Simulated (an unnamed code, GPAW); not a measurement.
# Geometry or basis: what sets the conductance of H2 in line between two Na chains, part 2 of 3

Wanted: T(E) of H2 in line between two Na chains at a relaxed geometry in two programs, beside the unrelaxed structure.

GPAW 26.7.0 and the unnamed code; unnamed-code plane waves; relaxation of the junction with the lead ends held (the session's first sound run).

So far. Step 2 (Relaxation): The relaxation lowered the energy of the cell by 1.19 eV.

## (3) Plane-wave reference (PBE)

Plane waves give the reference curve, free of the bias of atom-centred orbitals.

This step: unnamed-code plane waves; Landauer transmission by layers, zero bias (unnamed code).

Contents of input.yaml:

```yaml
crystal:
  lattice:
    - [9.0, 0.0, 0.0]
    - [0.0, 9.0, 0.0]
    - [0.0, 0.0, 47.3414]
  atoms:
    - { symbol: Na, position: [0.5, 0.5, 0.0348532152] }
    - { symbol: Na, position: [0.5, 0.5, 0.1045596455] }
    - { symbol: Na, position: [0.5, 0.5, 0.1742660758] }
    - { symbol: Na, position: [0.5, 0.5, 0.2439725061] }
    - { symbol: Na, position: [0.5, 0.5, 0.3136789364] }
    - { symbol: Na, position: [0.2772251263, 0.4897509887, 0.3799437722] }
    - { symbol: Na, position: [0.6411880618, 0.4910307903, 0.3917568282] }
    - { symbol: H, position: [0.4840731012, 0.4606788921, 0.4866762146] }
    - { symbol: H, position: [0.4957035955, 0.4572009767, 0.5023877263] }
    - { symbol: Na, position: [0.3714316157, 0.4836444266, 0.6078149386] }
    - { symbol: Na, position: [0.7327072128, 0.477913471, 0.6219233158] }
    - { symbol: Na, position: [0.5, 0.5, 0.6863210636] }
    - { symbol: Na, position: [0.5, 0.5, 0.7560274939] }
    - { symbol: Na, position: [0.5, 0.5, 0.8257339242] }
    - { symbol: Na, position: [0.5, 0.5, 0.8954403545] }
    - { symbol: Na, position: [0.5, 0.5, 0.9651467848] }
kpoints:
  mp_grid: { grid: [1, 1, 2] }
hamiltonian:
  xc: pbe
scf:
  occupations: { method: fermi_dirac, width: 0.1 }
output:
  transmission:
    leads: [[0, 1]]
    e_range: [-2, 2]
    de: 0.025
    kmesh: [1, 1]
    reduced_basis: true
  write_potential: true
  write_density: true
  volumetric_format: npy
```

Run with:

```sh
> dft run input.yaml --threads 4 --pin off --max-ram 8192MiB --backend cpu --events-out ev --progress --plain --runs-dir out
```

Numbers of over 12 decimals in the logs are rounded to 6 here.

Log:

```text
[...]
Crystal: 16 atoms, lattice volume = 3834.653 Å³
Basis set: ecut = 420 eV, 74787 PW (Γ)
Bands: 80, of which v1, the nominal top of the filled ones, is band 64 counted from 1 (63 counted from 0)
Symmetry: 1 space group operations
[...]
k-points: 2
[...]
SCF iter   1: F=—  HF=-20833.994725 eV  |F-HF|=—  |Δ(HF+E_count)|=         —  Δρ=1.33e-3  dr2=1.57e0  ethr=1.77e-3  ⟨swp⟩=20.5  Hψ=954  notcnv=0
[...]
SCF iter   9: F=-20833.831660 eV  HF=-20833.831660 eV  |F-HF|=8.73e-9  |Δ(HF+E_count)|=   1.04e-7  Δρ=4.57e-7  dr2=2.01e-8  ethr=7.81e-11  ⟨swp⟩=12.5  Hψ=513  notcnv=0
SCF 1 converged in 9 iterations: F = -20833.831660 eV  dr2 = 2.01e-8
[...]
transmission: 60 of 360 steps passed
transmission: 120 of 360 steps passed
[...]
transmission: 360 of 360 steps passed
WARN: The output density's exchange-correlation potential varies sharply where the density is thin. Do not read a vacuum level from v_tot or v_xc, or from such a field of the output density. On a cell that repeats whose density bears no net charge and no dipole along the vacuum's axis use v_es (v_loc + v_h of the components); under efield.dipole_correction with no amplitude use v_es + v_field, which holds any externa [...]
SCF converged after 9 iterations
Free energy (F): -20833.831660 eV
[...]
Internal energy: -20833.582618 eV  (E = F + TS)
E sigma→0 (E₀):  -20833.707139 eV
Entropy (-TS):   -0.249042 eV (-15.565 meV/atom)
Fermi energy:    -2.056213 eV
[...]
--- Band table (eV) ---
  k-point 0: bands = [... 60 lower, -2.8154, -2.6553, -2.4433, -2.1931, -1.9226, -1.6194, -1.4801, -1.4488, ... 12 higher]
  k-point 1: bands = [... 60 lower, -2.8151, -2.6559, -2.4423, -2.1947, -1.9208, -1.6213, -1.4743, -1.4526, ... 12 higher]
--- Transmission ---
  basis      : 717 plane waves across, 60 finite elements along
  points     : 1, standing for a mesh of 1 x 1
  unconverged: the k-mesh may be too coarse, since an axis without vacuum has one point: set a kmesh with more there, and mesh_tolerance
  filling    : by the input's occupations and mesh, since the crystals that have channels conduct as metals do. If one of these is a semiconductor, that mesh has misplaced its level
  energies   : 161 from -2.000000 to 2.000000 eV about the Fermi level, 0.025000 eV apart; the leads are filled to 0.000000 eV, and channels, transmission and decay are at 0.000000 eV
  crystal 0  : Na1, at the sites [0, 1], period 3.3000 Å, over 33.00 Å; its Hamiltonian steps by up to 6.0 meV
    offset         : up to 0.0000 Å between an atom of the period and one for which it stands
    filled         : 11.4 meV over the level at which it is neutral
    channels       : 1.000000e0 a spin
    conductance    : 9.5655e13 S/m² at 300 K; may be off by some 0.0 % by where its bands' edges are placed, 0.0 % from the distance to neutral
  junction   : crystal 0 to crystal 0, 3.30 to 47.34 Å
    transmission   : 1.055376e-4 a spin
    error estimate : 1.810965e-8 a spin from the reduction of the transverse basis, at the most 9.222482e-5 at 1.800000 eV
    conductance    : 9.9724e9 S/m² at 300 K (9.9731e9 on every other energy)
    error estimate : 0.0 % from the energy spacing and 0.0 % from band edges of the leads and from resonances (wavevectors taken as independent; lower de), 0.0 % from the reduction of the transverse basis, 0.6 % from the steps of its leads' Hamiltonians or their offsets (lay more layers), 0.6 % from the distance to neutral
    resistance     : 1.0027e2 Ω µm² beyond half of each lead's own
```

The job ended after 89 s (4 threads of Arm Neoverse V1, shared host; peak memory 3.3 GiB; 4 min of CPU time).

In the SCF lines HF is the Harris–Foulkes energy and dr2 the Hartree energy of the density residual, in eV; the loop may stop once dr2 is under the threshold and the program's other checks hold. Hψ counts applications of the Hamiltonian.

Numbers from this step:

| Item | Value |
| --- | --- |
| free energy | -20833.8317 eV |
| lead level | 0 eV from the Fermi level |
| transmission at the Fermi level (one spin) | 1.06e-4 |
| open channels of the lead at the Fermi level (one spin) | 1 |
| step of the potential along the lead | 6 meV |
| offset of the lead | 0 Å |
| filling of the lead less its bulk value, in size | 11.4 meV |
| conductance | 1.04e-4 G₀ |

One spin. Transmission, zone mean against energy, zero at the Fermi level:

```
energy (eV)  transmission, zone mean
    -2.0000                        0
    -1.7500                        0
    -1.5000                        0
    -1.2500                        0
    -1.0000                        0
    -0.7500                   1.2e-5
    -0.5000                   3.2e-5
    -0.2500                   6.7e-5
     0.0000                   1.1e-4
     0.2500                   8.8e-5
     0.5000                   3.2e-4
     0.6000                   0.0547
     0.7500                  0.00180
     1.0000                   0.0343
     1.1000                    0.138
     1.2500                  0.00541
     1.5000                  0.00351
     1.7500                   0.0247
     1.8000                   0.0790
     2.0000                   0.0904
```

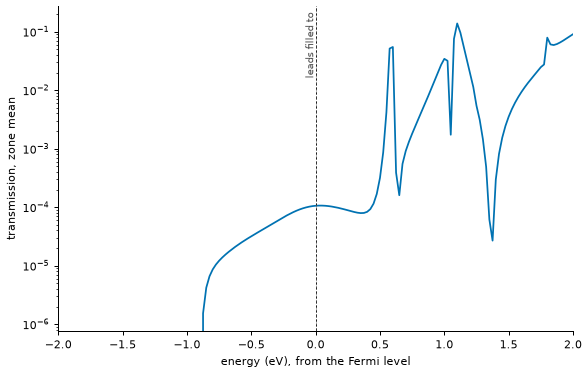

Transmission, zone mean, plotted against energy.

One spin. Open channels, zone mean against energy, zero at the Fermi level:

```csv
energy (eV),"open channels, zone mean"
-1.0000,0
-0.7500,1
-0.5000,1
-0.2500,1
0.0000,1
0.2500,1
0.5000,1
0.7500,1
1.0000,1
1.2500,1
1.5000,1
1.7500,1
2.0000,3
```

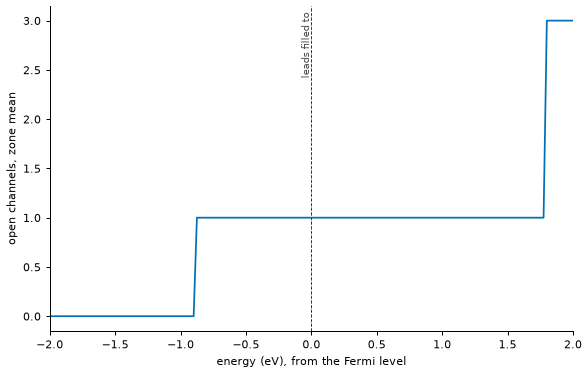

Open channels, zone mean against energy.

Crystal 0, spin -, k parallel (0, 0); distinct values, listed up to 1.5 1/Å. Im kz of the slowest decaying states against energy, zero at the Fermi level:

```
energy (eV)  decay 1 (Å⁻¹)  decay 2 (Å⁻¹)  decay 3 (Å⁻¹)  decay 4 (Å⁻¹)
     -2.000          0.529           1.02           1.08           1.16
     -1.500          0.394          0.946           1.02           1.10
     -1.000          0.168          0.871          0.957           1.04
     -0.500          0.789          0.889          0.976           1.13
      0.000          0.697          0.814          0.906           1.07
      0.500          0.591          0.731          0.831           1.00
      1.000          0.462          0.637          0.748          0.935
      1.500          0.277          0.526          0.654          0.862
      2.000          0.383          0.544          0.782          0.859
```

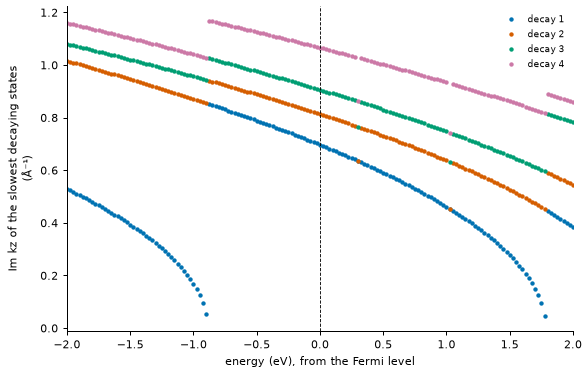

Im kz of the slowest decaying states, plotted against energy.

Crystal 0, spin -, k parallel (0, 0). Re kz of states that move upwards against energy, zero at the Fermi level:

```
energy (eV)  channel 1 (Å⁻¹)  channel 2 (Å⁻¹)  channel 3 (Å⁻¹)
     -1.000                -                -                -
     -0.500            0.316                -                -
      0.000            0.479                -                -
      0.500            0.601                -                -
      1.000            0.705                -                -
      1.500            0.798                -                -
      2.000            0.243            0.243            0.893
```

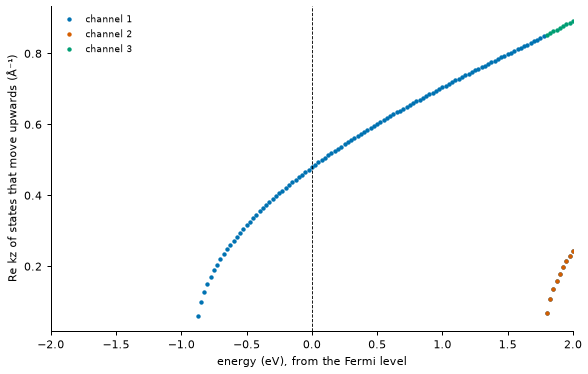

Re kz of states that move upwards against energy.

The electrostatic potential energy of an electron (with the applied field's), less the Fermi level, planar mean oscillates, so the rows of the table below give means over windows of 3.25 Å about each position, cut where the curve ends. Its maxima inside the range that stand out by 2 % of the span (Å: eV): 3.3: 2.89, 6.7: 2.92, 9.9: 2.85, 13.2: 2.82, 16.1: 2.18, 21.9: 2.38, 23.4: 2.26, 25.0: 2.39, 31.2: 2.16, 34.2: 2.82, 37.4: 2.85, 40.7: 2.92, 44.1: 2.89. Its minima: 1.6: 1.57, 4.9: 1.59, 8.3: 1.56, 11.5: 1.52, 14.9: 1.23, 18.3: -0.163, 23.1: 2.12, 23.8: 2.12, 29.1: 0.0217, 32.4: 1.21, 35.8: 1.52, 39.1: 1.56, 42.5: 1.59, 45.7: 1.57.

Table of electrostatic potential energy of an electron (with the applied field's), less the Fermi level, planar mean by z; means over each step:

| z (Å) | electrostatic potential energy of an electron (with the applied field's), less the Fermi level, planar mean (eV) |
| --- | --- |
| 1.62 | 2.44 |
| 4.88 | 2.44 |
| 8.12 | 2.43 |
| 11.38 | 2.39 |
| 14.62 | 2.11 |
| 17.88 | 1.08 |
| 21.12 | 2.25 |
| 24.38 | 2.29 |
| 27.62 | 1.54 |
| 30.88 | 1.56 |
| 34.12 | 2.33 |
| 37.38 | 2.41 |
| 40.62 | 2.47 |
| 43.88 | 2.46 |
| 47.12 | 2.33 |

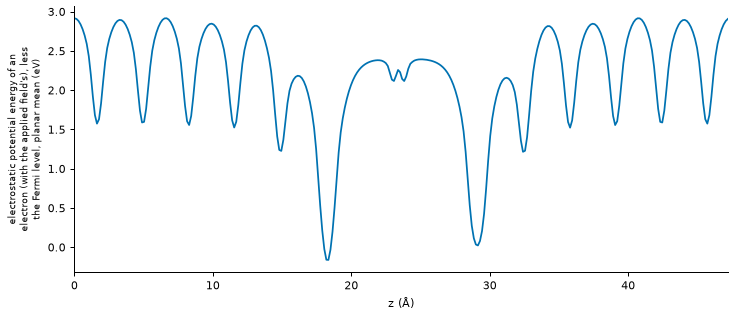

Electrostatic potential energy of an electron (with the applied field's), less the Fermi level, planar mean against z.

The valence density, planar mean oscillates, so the rows of the table below give means over windows of 3.33 Å about each position, cut where the curve ends. Its maxima inside the range that stand out by 2 % of the span (Å: e/Å³): 1.6: 0.141, 4.9: 0.138, 8.3: 0.141, 11.5: 0.142, 14.8: 0.140, 18.2: 0.178, 23.4: 0.0176, 28.8: 0.155, 29.4: 0.153, 32.5: 0.140, 35.8: 0.142, 39.1: 0.141, 42.5: 0.138, 45.7: 0.141. Its minima: 3.4: 0.00428, 6.5: 0.00444, 10.1: 0.00418, 12.9: 0.00488, 16.1: 0.00470, 21.6: 5.8e-4, 25.4: 3.3e-4, 29.1: 0.146, 31.2: 0.00480, 34.3: 0.00488, 37.3: 0.00419, 40.8: 0.00444, 43.9: 0.00428.

Valence density, planar mean against z; means over each step:

```csv
z (Å),"valence density, planar mean (e/Å³)"
1.67,0.0334
5.00,0.0334
8.32,0.0334
11.66,0.0336
14.98,0.0338
18.31,0.0652
21.64,0.00396
24.98,0.00454
28.30,0.0632
31.63,0.0351
34.96,0.0337
38.30,0.0334
41.62,0.0335
44.95,0.0334
```

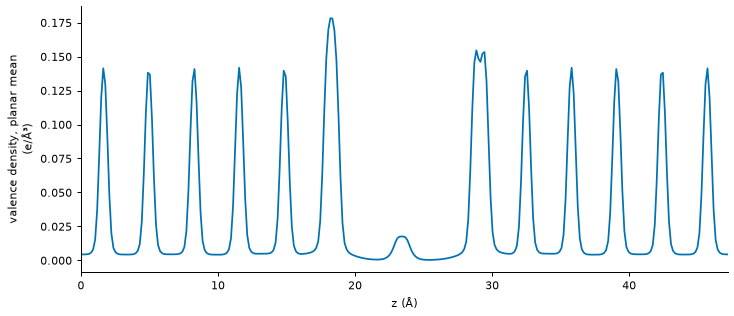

Valence density, planar mean against z.

T at the Fermi level is 1.1e-4 of 1 open channels a spin.

## (4) GPAW, dzp

The script solves lead and junction separately, takes H and S in the orbital basis, and joins semi-infinite leads through their self-energies; the dzp basis is the working standard.

This step: GPAW LCAO, PAW setups; Landauer transmission from Green's functions with principal layers (ASE), zero bias (GPAW 26.7.0).

Contents of run.py:

```python
import json
import numpy as np
from ase import Atoms
from ase.transport.calculators import TransportCalculator
from gpaw import GPAW, FermiDirac
from gpaw.lcao.tools import get_lcao_hamiltonian
from scipy.linalg import eigh

# The junction with lead layers at both ends, along the third cell vector
device = Atoms(
    ['Na', 'Na', 'Na', 'Na', 'Na', 'Na', 'Na', 'H', 'H', 'Na', 'Na', 'Na', 'Na', 'Na', 'Na', 'Na'],
    positions=[
        [4.50000, 4.50000, 1.65000],
        [4.50000, 4.50000, 4.95000],
        [4.50000, 4.50000, 8.25000],
        [4.50000, 4.50000, 11.55000],
        [4.50000, 4.50000, 14.85000],
        [2.49503, 4.40776, 17.98707],
        [5.77069, 4.41928, 18.54632],
        [4.35666, 4.14611, 23.03993],
        [4.46133, 4.11481, 23.78374],
        [3.34288, 4.35280, 28.77481],
        [6.59436, 4.30122, 29.44272],
        [4.50000, 4.50000, 32.49140],
        [4.50000, 4.50000, 35.79140],
        [4.50000, 4.50000, 39.09140],
        [4.50000, 4.50000, 42.39140],
        [4.50000, 4.50000, 45.69140]],
    cell=[[9.0, 0.0, 0.0], [0.0, 9.0, 0.0], [0.0, 0.0, 47.3414]],
    pbc=True)

# One principal layer of the lead: the first 4 atoms of the device
lead = Atoms(
    ['Na', 'Na', 'Na', 'Na'],
    positions=[
        [4.50000, 4.50000, 1.65000],
        [4.50000, 4.50000, 4.95000],
        [4.50000, 4.50000, 8.25000],
        [4.50000, 4.50000, 11.55000]],
    cell=[[9.0, 0.0, 0.0], [0.0, 9.0, 0.0], [0.0, 0.0, 13.2]],
    pbc=True)

settings = dict(mode='lcao', basis='dzp', xc='PBE', h=0.2,
                occupations=FermiDirac(0.1), maxiter=250,
                mixer=dict(beta=0.1, nmaxold=8, weight=100.0),
                convergence=dict(density=0.0001))
energies = np.arange(-2, 2 + 1e-9, 0.025)
eta = 0.0001
n1, n2 = 1, 1
# k and -k transmit alike, so half of the mesh across the current serves
mesh = [(i, j) for i in range(n1) for j in range(n2) if (i, j) <= (-i % n1, -j % n2)]
weights = np.array([1 if (i, j) == (-i % n1, -j % n2) else 2 for i, j in mesh]) / (n1 * n2)

# [... helper functions left out ...]
fermi_lead = ground_state(lead, (1, 1, 9), 'lead.txt')
fermi_device = ground_state(device, (1, 1, 2), 'device.txt')
# [... loop over the mesh left out, but for ...]
        # Shift the lead onto the potential of the device's first layer
        shift = ((H[:, 0, 0] - H0[:, 0, 0]) / S0[0, 0]).real.mean()
# [...]
kT = 8.617333e-5 * 300
bias = [0.1, 0.2, 0.5, 1.0, 1.5, 2.0]
# [... integrals and printing left out ...]
```

Run with:

```sh
> OMP_NUM_THREADS=1 OPENBLAS_NUM_THREADS=1 python run.py
```

Log:

```text
basis functions: device 248, principal layer 68
Fermi level: lead -2.4844 eV, device -2.1890 eV; lead shifted by -0.0028 eV
largest coupling past the next layer 4.16e-12 eV, largest misfit of the first layer 0.097 eV
  E-E_F (eV)   T (one spin)  channels
    -2.000    4.5280e-15    0.0000
    -1.975    4.9186e-15    0.0000
    -1.950    5.3464e-15    0.0000
    -1.925    5.8153e-15    0.0000
    -1.900    6.3297e-15    0.0000
    -1.875    6.8946e-15    0.0000
    -1.850    7.5163e-15    0.0000
    -1.825    8.2021e-15    0.0000
    -1.800    8.9608e-15    0.0000
    -1.775    9.8026e-15    0.0000
    -1.750    1.0740e-14    0.0000
    -1.725    1.1787e-14    0.0000
    -1.700    1.2961e-14    0.0000
    -1.675    1.4275e-14    0.0000
    -1.650    1.5741e-14    0.0000
    -1.625    1.7348e-14    0.0000
[...]
1.825    1.6112e-02    3.0000
     1.850    1.3985e-02    3.0000
     1.875    1.3006e-02    3.0000
     1.900    1.2531e-02    3.0000
     1.925    1.2319e-02    3.0000
     1.950    1.2256e-02    3.0000
     1.975    1.2282e-02    3.0000
     2.000    1.2360e-02    3.0000
conductance at 300 K: 0.00028069 G0 a cell; thermopower -18.25 uV/K
current from the zero-bias T(E) at 0.1 V: 0.0021743 uA
current from the zero-bias T(E) at 0.2 V: 0.0043473 uA
current from the zero-bias T(E) at 0.5 V: 0.011002 uA
current from the zero-bias T(E) at 1.0 V: 0.048555 uA
current from the zero-bias T(E) at 1.5 V: 0.22178 uA
current from the zero-bias T(E) at 2.0 V: 0.25221 uA
```

This step gave:

* conductance: 2.81e-4 G₀
* thermopower: -18.25 μV/K
* largest coupling past the next principal layer: 4.16e-12 eV
* largest misfit of the first principal layer: 0.09739 eV
* shift that aligns the lead: -0.002788 eV
* basis functions of the junction: 248
* basis functions of a principal layer: 68
* transmission at the Fermi level (one spin): 2.81e-4

One spin. Table of transmission, zone mean by energy, zero at the Fermi level:

```csv
energy (eV),"transmission, zone mean"
-2.000,0
-1.800,0
-1.600,0
-1.400,0
-1.200,0
-1.000,0
-0.800,3.5e-6
-0.600,1.8e-5
-0.400,5.6e-5
-0.200,1.4e-4
0.000,2.8e-4
0.200,4.3e-4
0.400,8.2e-4
0.575,0.0609
0.600,0.00158
0.800,1.8e-6
1.000,0.00539
1.100,0.147
1.200,0.0267
1.400,0.00597
1.600,0.00239
1.775,0.0624
1.800,0.0219
2.000,0.0124
```

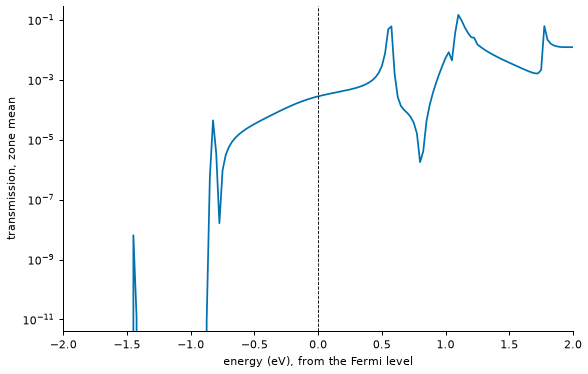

Transmission, zone mean against energy.

Crossings of the lead's bands, unfolded to its shortest repeat. The open channels, zone mean by energy, zero at the Fermi level:

```
energy (eV)  open channels, zone mean
     -1.000                         0
     -0.500                         1
      0.000                         1
      0.500                         1
      1.000                         1
      1.500                         1
      2.000                         3
```

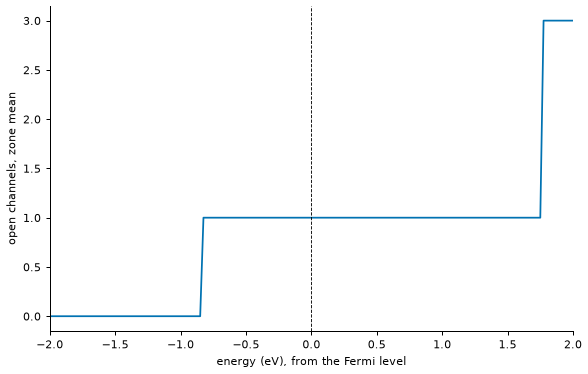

Open channels, zone mean, plotted against energy.

Not self-consistent under bias; the bias window is split evenly. Table of current through one cell, from the zero-bias transmission by bias:

```csv
bias (V),"current through one cell, from the zero-bias transmission (nA)"
0.100,2.17
0.200,4.35
0.500,11.0
1.000,48.6
1.500,222
2.000,252
```

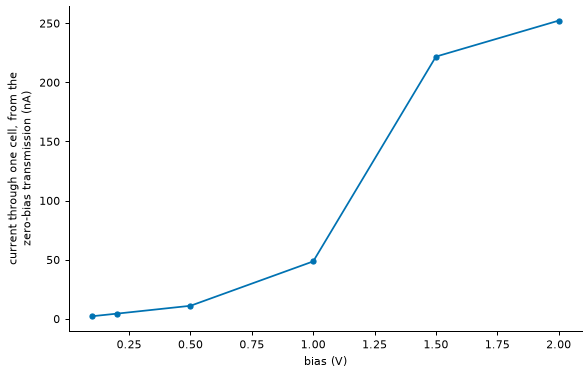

Current through one cell, from the zero-bias transmission, plotted against bias.

Table of transmission of the three most open eigenchannels by energy, zero at the Fermi level:

```
energy (eV)  channel 1  channel 2  channel 3
     -1.000          0          0          0
     -0.500     3.4e-5          0          0
      0.000     2.8e-4          0          0
      0.500    0.00289          0          0
      1.000    0.00539          0          0
      1.500    0.00372          0          0
      2.000     0.0119     3.4e-4     1.1e-4
```

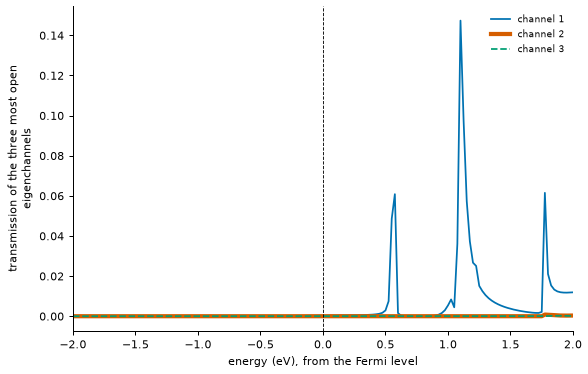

Transmission of the three most open eigenchannels, plotted against energy.

At the Fermi level T is 2.8e-4 against 1.1e-4 in plane waves. Couplings past the next layer reach 4.2e-12 eV, small enough to drop; the matrix elements of the cell's first layer differ from the bulk lead's by up to 0.097 eV. That layer keeps its own values in the calculation, and only beyond it is the lead taken as perfect. The Fermi levels of lead and junction count from different zeros of potential, one for each periodic cell; with both set to zero, the small remaining shift is what aligns them. By hand: G = 2.81e-4 × 77.48 μS = 0.0217 μS, a resistance of 45979 kΩ; at 0.1 V a linear junction would pass 0.00217 μA, and the integral over the bias window gives 0.00217 μA. Mott's formula, S = -(π²/3)(k_B²T/e) d ln T/dE, has the prefactor 7.33 μV/K·eV at 300 K; T = 2.63e-4 at -0.025 eV and 2.98e-4 at 0.025 eV give a slope of 2.49 per eV and S = -18.2 μV/K, beside -18.2 μV/K from the thermal integral, which interpolates the same grid.

(Continued in part 3 of 3.)

[Logs are printed without paths, hosts, clocks, repeated set-up lines and the standing remarks that a program may print on its own settings, such as how far it seeks lower states.]

[Hosts, paths, dates, database ids (printed as entryN), source tags and the programs' standing remarks are cut or masked in the printed files.]
